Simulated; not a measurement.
**CClF2 (charge −1): geometry relaxation**

System: CClF2, charge −1.
Method: RKS BHLYP/6-31G*.

It belongs to a series of runs on one base structure; here: end point A relaxed.

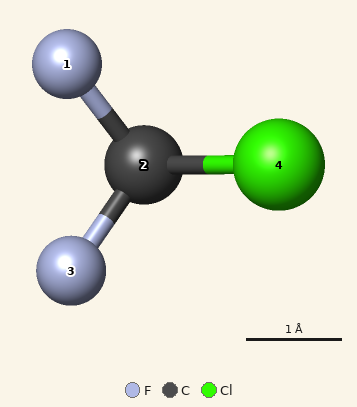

Fig. 1: The input geometry (ball-and-stick view, seen at a tilt; atoms are numbered from 1 in the order of the input). Bond lengths as drawn: C–Cl 1.88 Å and C–F 1.41 Å.

### Input
```yaml
crystal:
  periodic: [false, false, false]
  atoms:
    - { symbol: F, position_ang: [0.04754, 0.20668, 1.30713] }
    - { symbol: C, position_ang: [-0.42404, -0.29768, 0.07905] }
    - { symbol: F, position_ang: [0.66562, -1.10051, -0.31941] }
    - { symbol: Cl, position_ang: [-0.28912, 1.19151, -1.06678] }
total_charge: -1
basis:
  gaussian: { orbitals: "6-31G*" }
hamiltonian:
  xc: bhlyp
relax:
  f_tol: 0.015
  max_steps: 40
```

Hardware: 1 CPU thread, shared host.

Command:
```bash
dft run input.yaml --threads 1 --pin off --max-ram 2048MiB --backend cpu --events-out ev --progress --plain --runs-dir out
```

### The program's output
```
Error: YAML parse error: error: line 12 column 7: hamiltonian.xc: unknown variant `bhlyp`, expected one of `lda`, `lda-pw`, `pw92`, `pbe`, `pbesol`, `rpbe`, `revpbe`, `blyp`, `pbe0`, `revpbe0`, `b3lyp`, `b3lyp5`, `hse06`, `wpbeh`, `hiss`, `lc_wpbe`, `cam_b3lyp`, `hf`, `r2scan`, `r2scanh`, `r2scan0`, `r2scan50`
  --> <input>:12:7
   |
10 |   gaussian: { orbitals: "6-31G*" }
11 | hamiltonian:
12 |   xc: bhlyp
   |       ^ hamiltonian.xc: unknown variant `bhlyp`, expected one of `lda`, `lda-pw`, `pw92`, `pbe`, `pbesol`, `rpbe`, `revpbe`, `blyp`, `pbe0`, `revpbe0`, `b3lyp`, `b3lyp5`, `hse06`, `wpbeh`, `hiss`, `lc_wpbe`, `cam_b3lyp`, `hf`, `r2scan`, `r2scanh`, `r2scan0`, `r2scan50`
13 | relax:
14 |   f_tol: 0.015
   |
```

### Outcome

```tsv
quantity	value
outcome	refused by the program
```

### Diagnosis

The program refused the input: “YAML parse error: error: line 12 column 7: hamiltonian.xc: unknown variant `bhlyp`, expected one of `lda`, `lda-pw`, `pw92`, `pbe`, `pbesol`, `rpbe`, `revpbe`, `blyp`, `pbe0`, `revpbe0`, `b3lyp`, `b3lyp5`, `hse06`, `wpbeh`, `hiss`, `lc_wpbe`, `cam_b3lyp`, `hf`, `r2scan`, `r2scanh`, `r2scan0`, `r2scan50` --> …”

Time and hardware: the BHLYP/6-31G* relaxation behind this (4 atoms in its input) lasted 0.02 s of wall time on one thread (processor not recorded). The program was a development build.
